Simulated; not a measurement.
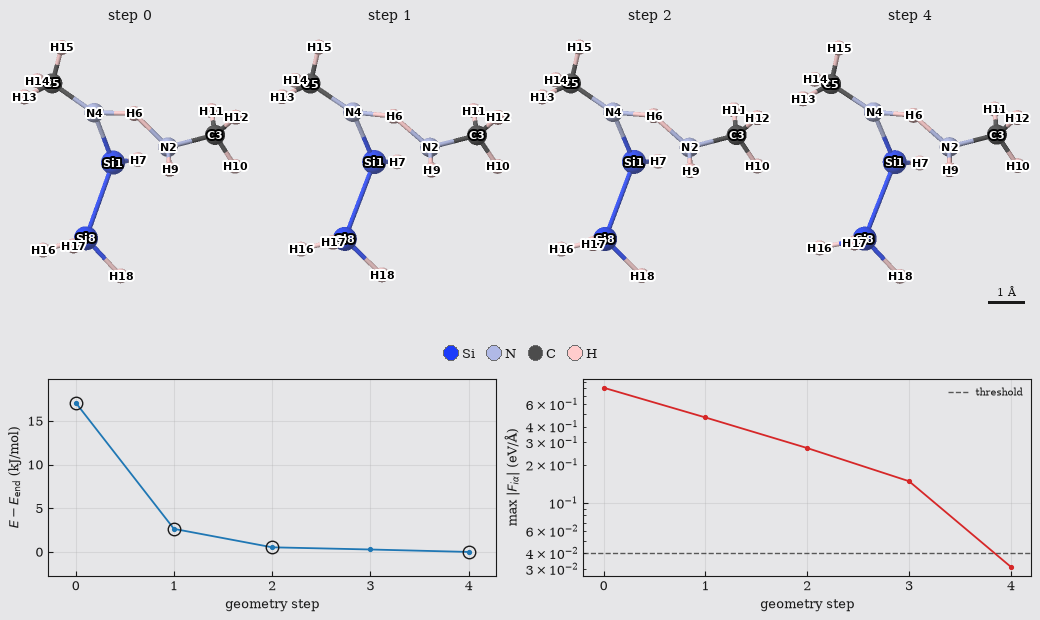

Frames of a constrained relaxation of C2H12N2Si2, marked on the history of the run. A ball-and-stick model, seen at a tilt.

The reaction that was planned forms N2–H6 and breaks Si1–N2, N4–H6 (atoms numbered from 1 in input order).

Level of theory: RKS PBE0-D4/def2-SVP.

The input:
```yaml
crystal:
  periodic: [false, false, false]
  atoms:
    - {symbol: Si, position_ang: [-0.669400, -0.483400, 0.061700]}
    - {symbol: N, position_ang: [0.951300, 0.343400, -1.029500]}
    - {symbol: C, position_ang: [0.784500, 0.717100, -2.410300]}
    - {symbol: N, position_ang: [-0.402800, 0.971700, 0.826400]}
    - {symbol: C, position_ang: [-0.902900, 1.660600, 1.983400]}
    - {symbol: H, position_ang: [0.589400, 1.192900, -0.052400]}
    - {symbol: H, position_ang: [-1.737200, -0.575900, -0.958600]}
    - {symbol: Si, position_ang: [-0.004200, -2.551500, 0.829800]}
    - {symbol: H, position_ang: [1.840800, -0.114300, -0.879600]}
    - {symbol: H, position_ang: [0.790600, -0.153600, -3.076800]}
    - {symbol: H, position_ang: [-0.174600, 1.222100, -2.514300]}
    - {symbol: H, position_ang: [1.572100, 1.404300, -2.740800]}
    - {symbol: H, position_ang: [-0.397800, 1.339500, 2.904000]}
    - {symbol: H, position_ang: [-1.978000, 1.509400, 2.121000]}
    - {symbol: H, position_ang: [-0.728600, 2.733000, 1.863400]}
    - {symbol: H, position_ang: [-0.978600, -3.131400, 1.765900]}
    - {symbol: H, position_ang: [1.278700, -2.534900, 1.543300]}
    - {symbol: H, position_ang: [0.166900, -3.549000, -0.236700]}
basis:
  gaussian: {orbitals: def2-SVP}
hamiltonian: {xc: pbe0, dispersion: d4}
relax: {f_tol: 0.04, max_steps: 150, escape_saddle: false, constraints: [{distance: [1, 5]}, {distance: [0, 1]}, {distance: [3, 5]}]}
```

Run as
```bash
dft run in.yaml --threads 2 --pin off --events-out ev --progress --plain --max-ram 32768MiB --backend cpu
```

Q: Describe the path.

A: Over 4 geometry steps the energy falls by 17.1 kJ/mol. The largest force component left free by the constraints goes from 0.81 to 0.031 eV/Å. The largest move after the best rigid fit is that of H16, 0.12 Å. By element the largest moves are H 0.12 Å, N 0.07 Å, C 0.06 Å, Si 0.05 Å. Some distances before and after: Si1–Si8 2.304 → 2.357 Å, Si8–H16 1.470 → 1.497 Å, Si1–H7 1.480 → 1.505 Å, C3–H11 1.089 → 1.101 Å. Among the angles between lasting bonds that change: Si1–N4–H6 87.8° → 82.3°, Si1–Si8–H17 113.8° → 109.8°, H17–Si8–H18 105.0° → 108.7°. The run took of the order of 60 core-seconds on a shared host. From step 0 to 1: H17 moves most (0.11 Å), energy −14.5 kJ/mol. From step 1 to 2: H atoms move most (0.04 Å), energy −2.11 kJ/mol. From step 2 to 4: H16 moves most (0.08 Å), energy −0.53 kJ/mol.

Hardware: 2 threads of AMD EPYC 7R13. The machine was shared, and the program was a development build.
